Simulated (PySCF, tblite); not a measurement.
# C₄H₁₀BrNSi₃: geometry, infrared bands and NMR shifts

What infrared bands and NMR shifts should C₄H₁₀BrNSi₃ (`[SiH3]CC#C[Si@]1(Br)CN[SiH2]1`) show?

The runs use tblite 0.8.0 and PySCF 2.14.0, with density-fitted response routines of our own; the level of theory stands in each step. All values are computed, except where a source is named. Atoms are numbered from 0 throughout.

### 1 The starting structure

19 atoms, charge 0, multiplicity 1; geometry from: force field or distance geometry start.

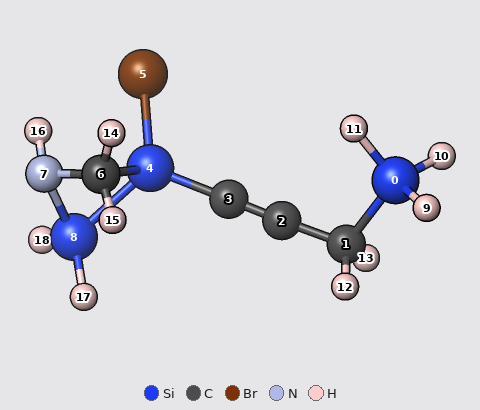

The starting geometry (silicon blue, carbon dark grey, bromine brown, nitrogen light blue, hydrogen pink), atoms numbered.

### 2 Optimising the geometry with GFN2-xTB

What the job is given:

```
{"job": {"kind": "relax", "xc": "GFN2-xTB", "basis": "xTB"}, "charge": 0, "multiplicity": 1}
Si     3.885400     0.010500    -0.122200
C      2.607500    -1.368800    -0.072400
C      1.267800    -0.782800    -0.171800
C      0.165500    -0.272100    -0.285200
Si    -1.463000     0.492000    -0.407600
Br    -1.742200     1.970400    -2.033500
C     -2.095100     1.108100     1.233900
N     -3.445400     1.009200     0.789100
Si    -3.167200    -0.693300     0.282200
H      4.783000    -0.180700     1.025000
H      4.625400    -0.021600    -1.373900
H      3.224500     1.335000     0.078100
H      2.712900    -1.912000     0.933000
H      2.749900    -2.066100    -0.917100
H     -1.672400     2.109700     1.410400
H     -1.785200     0.378100     2.025200
H     -3.648400     1.657200    -0.011200
H     -2.866700    -1.626700     1.355500
H     -4.146300    -1.136900    -0.714700
```

On the command line:

```sh
> OMP_NUM_THREADS=1 python probes_run.py task.json out
```

One launch serves the whole session: the jobs run in the order shown.

Log:

```text
step      E/eV     max force
  0    -700.48250    3.375
  1    -700.91054    3.552
  2    -700.98185    5.779
  3    -701.27493    1.203
  4    -701.41921    1.635
  5    -701.55267    1.469
  6    -701.61909    0.618
  7    -701.68050    0.605
  8    -701.75960    1.170
  9    -701.84105    1.247
 10    -701.90202    0.772
 11    -701.94195    0.396
 12    -701.97348    0.687
 13    -702.00287    0.680
 14    -702.02921    0.469
 15    -702.05561    0.321
 16    -702.08831    0.644
 17    -702.13203    0.818
 18    -702.17963    0.635
 19    -702.21883    0.494
 20    -702.24747    1.035
 21    -702.26850    1.055
 22    -702.30863    1.200
 23    -702.35716    0.759
 24    -702.39975    0.613
 25    -702.43390    1.371
 26    -702.46060    0.579
 27    -702.47531    0.349
 28    -702.50519    0.683
 29    -702.51976    0.624
 30    -702.53372    0.449
 31    -702.54991    0.285
 32    -702.55858    0.297
 33    -702.57170    0.460
 34    -702.58469    0.444
 35    -702.59540    0.307
 36    -702.60273    0.206
 37    -702.60921    0.200
 38    -702.61453    0.229
 39    -702.61827    0.416
 40    -702.62108    0.236
 41    -702.62455    0.256
 42    -702.63073    0.197
 43    -702.63662    0.207
 44    -702.64157    0.153
 45    -702.64466    0.167
 46    -702.64732    0.158
 47    -702.64938    0.128
 48    -702.65074    0.083
 49    -702.65196    0.076
 50    -702.65328    0.088
 51    -702.65466    0.093
 52    -702.65599    0.085
 53    -702.65716    0.076
 54    -702.65818    0.079
 55    -702.65915    0.098
 56    -702.66011    0.089
 57    -702.66106    0.081
 58    -702.66211    0.077
 59    -702.66297    0.069
 60    -702.66369    0.064
 61    -702.66449    0.065
 62    -702.66560    0.088
 63    -702.66711    0.109
 64    -702.66874    0.108
 65    -702.66990    0.068
 66    -702.67055    0.071
 67    -702.67115    0.092
 68    -702.67177    0.087
 69    -702.67242    0.052
 70    -702.67266    0.043
 71    -702.67300    0.055
 72    -702.67336    0.081
 73    -702.67391    0.087
 74    -702.67449    0.057
 75    -702.67509    0.059
 76    -702.67570    0.062
 77    -702.67642    0.097
 78    -702.67720    0.091
 79    -702.67791    0.051
 80    -702.67849    0.049
 81    -702.67907    0.068
 82    -702.67982    0.094
 83    -702.68075    0.091
 84    -702.68170    0.091
 85    -702.68262    0.079
 86    -702.68366    0.095
 87    -702.68476    0.105
 88    -702.68579    0.073
 89    -702.68674    0.079
 90    -702.68758    0.068
 91    -702.68853    0.136
 92    -702.68969    0.111
 93    -702.69197    0.082
 94    -702.69284    0.069
 95    -702.69378    0.068
 96    -702.69450    0.071
 97    -702.69536    0.078
 98    -702.69670    0.099
 99    -702.69780    0.082
100    -702.69858    0.052
101    -702.69905    0.055
102    -702.69954    0.064
103    -702.70026    0.090
104    -702.70121    0.108
105    -702.70191    0.093
106    -702.70237    0.085
107    -702.70263    0.039
108    -702.70283    0.027
109    -702.70296    0.048
110    -702.70313    0.034
111    -702.70329    0.025
112    -702.70344    0.034
113    -702.70364    0.055
114    -702.70388    0.059
115    -702.70417    0.040
116    -702.70444    0.030
117    -702.70462    0.025
118    -702.70474    0.025
119    -702.70484    0.025
120    -702.70499    0.035
121    -702.70522    0.042
122    -702.70554    0.040
123    -702.70591    0.044
124    -702.70632    0.046
125    -702.70678    0.054
126    -702.70728    0.054
127    -702.70775    0.055
128    -702.70814    0.048
129    -702.70851    0.051
130    -702.70900    0.059
131    -702.70976    0.069
132    -702.71047    0.108
133    -702.71148    0.095
134    -702.71226    0.064
135    -702.71294    0.027
136    -702.71308    0.028
137    -702.71332    0.027
138    -702.71348    0.044
139    -702.71370    0.039
140    -702.71393    0.034
141    -702.71413    0.028
142    -702.71432    0.028
143    -702.71450    0.027
144    -702.71463    0.025
145    -702.71474    0.026
146    -702.71482    0.023
147    -702.71491    0.025
148    -702.71501    0.031
149    -702.71510    0.027
150    -702.71516    0.017
151    -702.71520    0.012
152    -702.71522    0.010
```

Step by step: (not every step is listed)

| step | energy from step 0 (eV) | largest force (eV/Å) |
| --- | --- | --- |
| 0 | 0.0000 | 3.3749 |
| 1 | -0.4280 | 3.5524 |
| 2 | -0.4994 | 5.7789 |
| 3 | -0.7924 | 1.2028 |
| 4 | -0.9367 | 1.6351 |
| 5 | -1.0702 | 1.4693 |
| 6 | -1.1366 | 0.6183 |
| 7 | -1.1980 | 0.6046 |
| 8 | -1.2771 | 1.1704 |
| 21 | -1.7860 | 1.0552 |
| 34 | -2.1022 | 0.4437 |
| 47 | -2.1669 | 0.1276 |
| 60 | -2.1812 | 0.0645 |
| 73 | -2.1914 | 0.0867 |
| 86 | -2.2012 | 0.0953 |
| 99 | -2.2153 | 0.0820 |
| 112 | -2.2209 | 0.0343 |
| 125 | -2.2243 | 0.0539 |
| 138 | -2.2310 | 0.0437 |
| 147 | -2.2324 | 0.0248 |
| 148 | -2.2325 | 0.0309 |
| 149 | -2.2326 | 0.0273 |
| 150 | -2.2327 | 0.0175 |
| 151 | -2.2327 | 0.0121 |
| 152 | -2.2327 | 0.0101 |

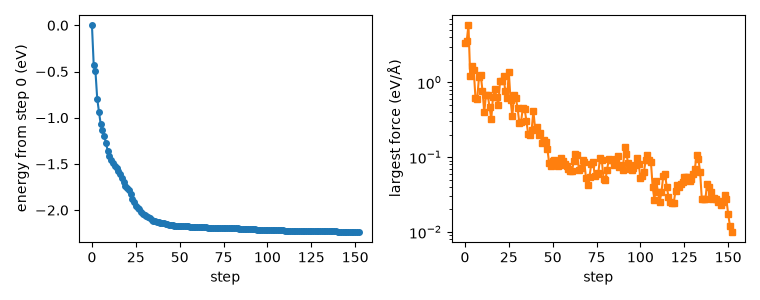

Energy and force, step by step.

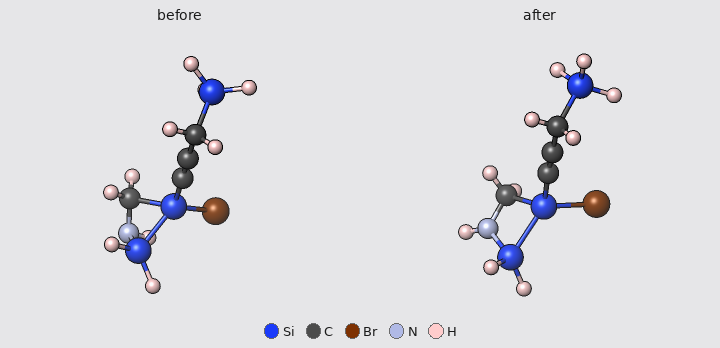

The geometry before (left) and after (right).

Distances of close pairs at the start and the end, largest changes first:

| bond | before (Å) | after (Å) | change (Å) |
| --- | --- | --- | --- |
| Si4–Si8 | 2.187 | 2.323 | +0.136 |
| N7–Si8 | 1.798 | 1.717 | -0.081 |
| Si4–C6 | 1.864 | 1.928 | +0.065 |
| C1–H12 | 1.148 | 1.092 | -0.055 |
| Si4–Br5 | 2.215 | 2.270 | +0.055 |
| N7–H16 | 1.050 | 1.006 | -0.043 |
| Si0–C1 | 1.881 | 1.920 | +0.040 |
| C3–Si4 | 1.803 | 1.839 | +0.036 |

The end geometry stands in the next job.

### 3 Harmonic vibrations with GFN2-xTB

What the job is given:

```
{"job": {"kind": "ir", "xc": "GFN2-xTB", "basis": "xTB"}, "charge": 0, "multiplicity": 1}
Si     4.020512     0.062918    -0.100346
C      2.722717    -1.322995     0.188064
C      1.389369    -0.837889    -0.022022
C      0.282528    -0.381996    -0.187651
Si    -1.408901     0.249296    -0.536629
Br    -1.130503     1.480100    -2.423990
C     -2.066974     1.363171     0.893488
N     -3.286094     0.593924     1.122042
Si    -3.481368    -0.668080    -0.025078
H      5.333642    -0.548054     0.126716
H      3.895704     0.552137    -1.469894
H      3.779867     1.131774     0.868241
H      2.808104    -1.705780     1.207633
H      2.908302    -2.155089    -0.494818
H     -2.288214     2.401733     0.626255
H     -1.438731     1.381936     1.788942
H     -3.915738     0.923445     1.834529
H     -3.528088    -2.001508     0.582873
H     -4.605938    -0.509792    -0.955491
```

Log:

```text
mode    cm-1     km/mol
  1       3.6      0.27
  2      30.8      1.30
  3      53.5      0.15
  4      62.7      1.75
  5      88.2      4.83
  6     101.5      1.88
  7     113.7      8.97
  8     138.0      2.78
  9     213.1     45.53
 10     217.6     21.40
 11     258.9      2.79
 12     312.4      1.59
 13     340.7      0.38
 14     378.2      0.30
 15     429.0     36.63
 16     449.9     44.10
 17     470.5     81.08
 18     496.5     27.24
 19     524.9     17.10
 20     535.4     42.69
 21     622.3    460.09
 22     641.5    172.48
 23     706.7     28.12
 24     721.9     36.85
 25     749.5      1.68
 26     759.1     94.61
 27     775.4    169.43
 28     779.1    253.76
 29     784.3    456.45
 30     802.4    208.43
 31     868.2    156.49
 32    1074.3     25.65
 33    1097.7      5.50
 34    1115.3      0.63
 35    1132.4     10.15
 36    1168.1     30.85
 37    1192.4     60.84
 38    1327.8     30.21
 39    1424.9      4.18
 40    1497.7      3.15
 41    2180.6    466.97
 42    2210.4    292.20
 43    2250.7    421.91
 44    2280.5    205.17
 45    2287.4    424.89
 46    2308.0    279.04
 47    2891.9     74.39
 48    2926.6     42.74
 49    2952.1     24.08
 50    2964.1     38.44
 51    3471.7     15.01
```

The strongest bands and the atoms that carry them (share of the mass-weighted mode):

| cm⁻¹ | km/mol | atoms |
| --- | --- | --- |
| 622 | 460.1 | Si4 18 %, H17 16 %, H18 14 %, C1 11 % |
| 779 | 253.8 | H9 40 %, H11 24 % |
| 784 | 456.4 | H9 39 %, H11 30 %, H10 16 % |
| 2181 | 467.0 | H18 72 %, H17 24 % |
| 2210 | 292.2 | H17 73 %, H18 25 % |
| 2251 | 421.9 | H9 97 % |
| 2287 | 424.9 | C2 35 %, H11 31 %, C3 30 % |
| 2308 | 279.0 | H10 95 % |

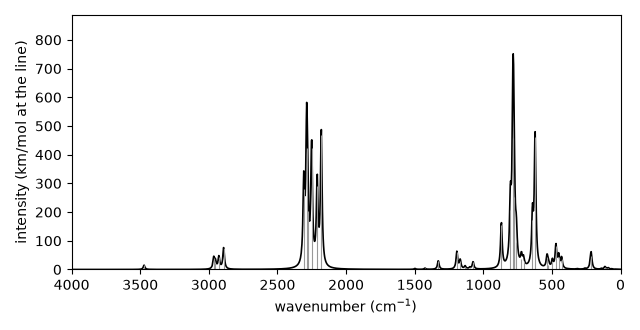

The infrared spectrum from these modes, unscaled. Lines are broadened to a width of 14 cm⁻¹ (Lorentzian).

### 4 NMR shieldings: PBE0/pcSseg-1

Same as in step 3 but for these lines:

```diff
@@ -1,2 +1,2 @@
-{"job": {"kind": "ir", "xc": "GFN2-xTB", "basis": "xTB"}, "charge": 0, "multiplicity": 1}
+{"job": {"kind": "nmr", "xc": "PBE0", "basis": "pcSseg-1"}, "charge": 0, "multiplicity": 1}
 Si     4.020512     0.062918    -0.100346
```

Level: GIAO PBE0/pcSseg-1 NMR shielding, non-relativistic, gas phase.

Log:

```text
coarse grid: 77128 points
cycle   1  E = -3654.4909227885  dE = -2.658e-01  |g| = 8.508e-01  |ddm| = 4.484e+00
cycle   2  E = -3654.4575952801  dE =  3.333e-02  |g| = 7.249e-01  |ddm| = 1.421e+00
cycle   3  E = -3654.5544372265  dE = -9.684e-02  |g| = 2.586e-01  |ddm| = 1.043e+00
cycle   4  E = -3654.5680713454  dE = -1.363e-02  |g| = 8.107e-02  |ddm| = 2.940e-01
cycle   5  E = -3654.5694448553  dE = -1.374e-03  |g| = 3.595e-02  |ddm| = 9.554e-02
cycle   6  E = -3654.5697440762  dE = -2.992e-04  |g| = 9.067e-03  |ddm| = 3.396e-02
cycle   7  E = -3654.5697633918  dE = -1.932e-05  |g| = 1.243e-03  |ddm| = 1.077e-02
cycle   8  E = -3654.5697637286  dE = -3.369e-07  |g| = 3.615e-04  |ddm| = 2.333e-03
final grid: 158400 points
cycle   9  E = -3654.5698178632  dE = -3.239e-08  |g| = 4.676e-04  |ddm| = 2.604e-03
cycle  10  E = -3654.5698177525  dE =  1.107e-07  |g| = 8.022e-04  |ddm| = 1.430e-03
cycle  11  E = -3654.5698179142  dE = -1.618e-07  |g| = 1.795e-04  |ddm| = 8.420e-04
cycle  12  E = -3654.5698179220  dE = -7.736e-09  |g| = 1.698e-05  |ddm| = 1.512e-04
cycle  13  E = -3654.5698179221  dE = -7.458e-11  |g| = 6.128e-06  |ddm| = 2.857e-05
converged SCF energy = -3654.5698179221

GIAO shielding tensors (ppm)
atom      isotropic    diamagn.    paramagn.     s11        s22        s33       span
  0 Si     417.192     878.443    -461.251    389.934    406.300    455.343     65.408
  1 C      184.833     255.199     -70.366    174.568    176.102    203.828     29.260
  2 C       65.932     276.156    -210.224    -30.493    -14.864    243.154    273.647
  3 C      101.590     259.001    -157.411      7.956     27.988    268.828    260.872
  4 Si     339.840     880.816    -540.976    287.599    353.433    378.488     90.890
  5 Br    2525.235    3126.619    -601.384   2272.739   2477.493   2825.474    552.736
  6 C      128.036     255.053    -127.018     99.242    123.612    161.253     62.011
  7 N      251.231     323.381     -72.150    203.422    232.322    317.950    114.528
  8 Si     364.014     879.113    -515.099    289.224    347.233    455.584    166.361
  9 H       27.698      26.889       0.809     24.269     25.151     33.673      9.403
 10 H       27.638      28.422      -0.784     24.227     26.757     31.931      7.704
 11 H       27.689      28.813      -1.124     24.578     26.426     32.064      7.487
 12 H       29.728      30.177      -0.449     24.139     28.306     36.741     12.602
 13 H       29.694      28.859       0.835     24.343     28.379     36.361     12.018
 14 H       27.904      32.366      -4.462     24.127     27.564     32.021      7.894
 15 H       27.843      34.759      -6.916     23.847     27.329     32.354      8.508
 16 H       31.878      29.350       2.528     21.773     29.290     44.572     22.798
 17 H       26.037      28.720      -2.683     23.005     23.587     31.518      8.513
 18 H       25.993      27.732      -1.739     23.164     23.394     31.420      8.256
```

It took 78 s on 1 thread of Arm Neoverse V1, shared host; peak memory 1.1 GiB.

Shifts follow as δ = σ(reference) − σ, with reference shieldings (ppm) from runs at the same level and on the same kind of geometry: ¹H TMS 31.72, ¹³C TMS 186.9, ²⁹Si TMS 349.2, ¹⁵N NH3 267.7, ⁷⁹Br HBr 2622. The references are single molecules in the gas phase, so shifts against H2O, NH3, PH3, H3PO4 or CFCl3 are not on the usual liquid scales and can be off by tens of ppm. Atoms listed in one row are averaged.

| atoms | environment | σ (ppm) | δ (ppm) | δ scaled to CDCl3 |
| --- | --- | --- | --- | --- |
| C2 | alkyne carbon | 65.9 | 121.0 | 116.2 |
| C3 | alkyne carbon | 101.6 | 85.3 | 81.4 |
| C6 | sp3 CH2 bonded to N and Si | 128.0 | 58.9 | 55.6 |
| C1 | propargylic sp3 CH2 bonded to Si | 184.8 | 2.1 | 0.1 |
| H18 | hydrogen on a silicon bonded to N, Si, in a 4-membered ring | 25.99 | 5.72 | – |
| H17 | hydrogen on a silicon bonded to N, Si, in a 4-membered ring | 26.04 | 5.68 | – |
| H9, H10, H11 | hydrogen on a silicon bonded to C | 27.68 | 4.04 | – |
| H15 | hydrogen on an sp3 CH2 bonded to N and Si | 27.84 | 3.87 | 3.76 |
| H14 | hydrogen on an sp3 CH2 bonded to N and Si | 27.90 | 3.81 | 3.70 |
| H13 | hydrogen on a propargylic sp3 CH2 bonded to Si | 29.69 | 2.02 | 2.01 |
| H12 | hydrogen on a propargylic sp3 CH2 bonded to Si | 29.73 | 1.99 | 1.98 |
| H16 | hydrogen on a nitrogen bonded to C, Si, in a 4-membered ring | 31.88 | -0.16 | – |
| Si4 | silicon bonded to 2 C, Br, Si, in a 4-membered ring | 339.8 | 9.3 | – |
| Si8 | silicon bonded to N, Si, 2 H, in a 4-membered ring | 364.0 | -14.9 | – |
| Si0 | silicon bonded to C, 3 H | 417.2 | -68.0 | – |
| Br5 | bromine bonded to Si | 2525 | 97 | – |
| N7 | nitrogen bonded to C, Si, H, in a 4-membered ring | 251.2 | 16.5 | – |

The scaled column applies a straight-line fit of computed shieldings to shifts measured in CDCl3, with any fitted terms for Cl, Br or S neighbours (root-mean-square error 0.16 ppm for H, 1.9 ppm for C).

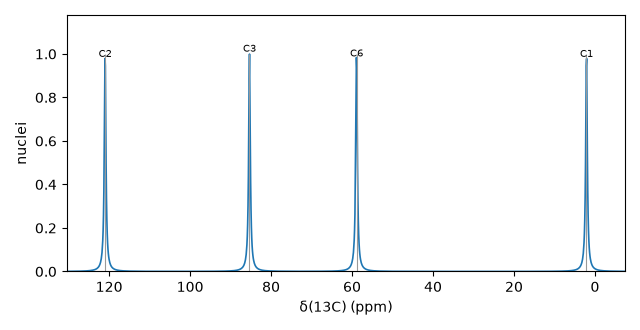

¹³C lines at the computed shifts, without couplings. Lines are broadened to a width of 0.48 ppm (Lorentzian).

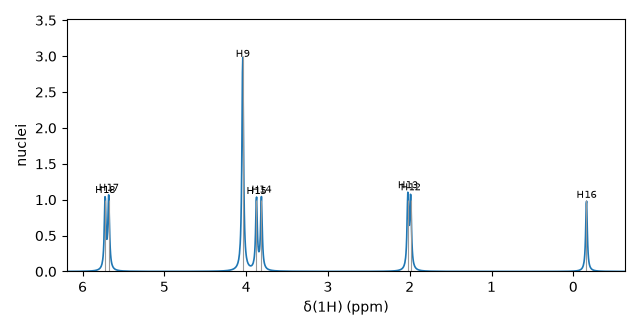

¹H lines at the computed shifts, without couplings. Lines are broadened to a width of 0.02 ppm (Lorentzian).

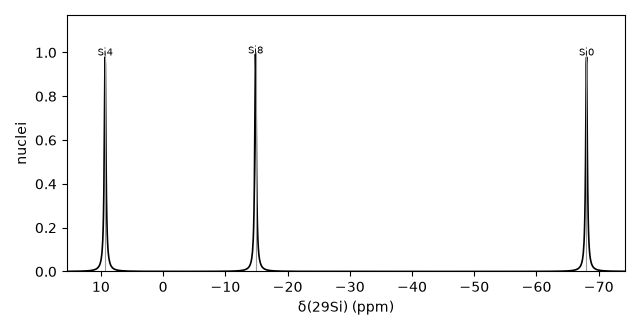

²⁹Si lines at the computed shifts, without couplings. Lines are broadened to a width of 0.31 ppm (Lorentzian).

Charges from the same density, by scheme (e):

| atoms | Mulliken | IAO | Hirshfeld | ESP fit |
| --- | --- | --- | --- | --- |
| Si0 | 0.53 | 0.64 | 0.34 | 0.45 |
| C1 | -0.47 | -0.55 | -0.13 | -0.38 |
| C2 | 0.01 | 0.02 | -0.02 | 0.01 |
| C3 | -0.44 | -0.39 | -0.19 | -0.14 |
| Si4 | 0.66 | 0.71 | 0.29 | 0.01 |
| Br5 | -0.39 | -0.27 | -0.14 | -0.14 |
| C6 | -0.25 | -0.41 | -0.12 | -0.03 |
| N7 | -0.67 | -0.67 | -0.25 | -0.64 |
| Si8 | 0.60 | 0.63 | 0.30 | 0.61 |

Mulliken charges:

Si0 0.53; C1 -0.47; C2 0.01; C3 -0.44; Si4 0.66; Br5 -0.39; C6 -0.25; N7 -0.67; Si8 0.60; H9 -0.09; H10 -0.06; H11 -0.07; H12 0.18; H13 0.18; H14 0.14; H15 0.14; H16 0.19; H17 -0.10; H18 -0.09

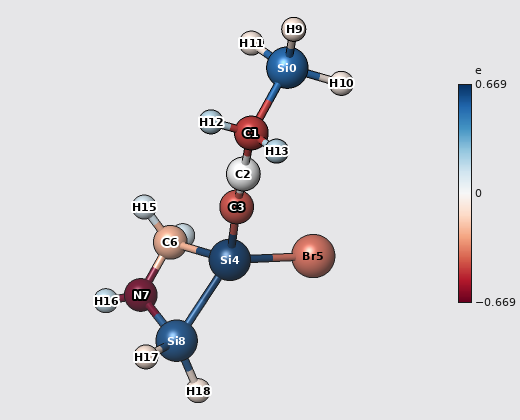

Mulliken charges, as colours on the atoms.

Mayer bond orders: Si0–C1 0.86, C1–C2 1.13, C2–C3 2.47, C3–Si4 1.01, Si4–Br5 0.86, Si4–C6 0.84, C6–N7 0.94, N7–Si8 1.05, Si8–Si4 0.89.

Ring of atoms Si4, C6, N7, Si8: NICS(0) -2.7, NICS(1) -0.9, NICS(1)zz 2.9 ppm (means of both faces).

### 5 What came out

| quantity | value |
| --- | --- |
| strongest single infrared mode (GFN2-xTB) | 2181 cm⁻¹, 467 km/mol |
| zero-point energy (GFN2-xTB) | 76.0 kcal/mol |
| ¹³C shifts against TMS (PBE0/pcSseg-1) | 121.0, 85.3, 58.9, 2.1 ppm |
| ¹H shifts against TMS (PBE0/pcSseg-1, means over atoms taken as alike) | 5.72, 5.68, 4.04, 3.87, 3.81, 2.02, 1.99, -0.16 ppm |
| ²⁹Si shifts against TMS (PBE0/pcSseg-1) | 9.3, -14.9, -68.0 ppm |
| ⁷⁹Br shifts against HBr (PBE0/pcSseg-1) | 97 ppm |
| ¹⁵N shifts against NH3 (PBE0/pcSseg-1) | 16.5 ppm |

In words: Over 152 steps the energy fell by 2.233 eV; of the close pairs, Si4–Si8 changed most, 2.187 to 2.323 Å. All 51 modes are real, so the xTB geometry is a minimum. The strongest single mode, at 2181 cm⁻¹, moves mainly H18. GFN2-xTB is a fitted tight-binding method: band positions and strengths are rough. Its intensities can rank the bands wrongly. At PBE0/pcSseg-1: The widest tensor belongs to Br5: span 553 ppm, with a paramagnetic part of -601 ppm. Spin-orbit coupling is left out, which matters for shieldings and couplings at and beside the heavy atoms.
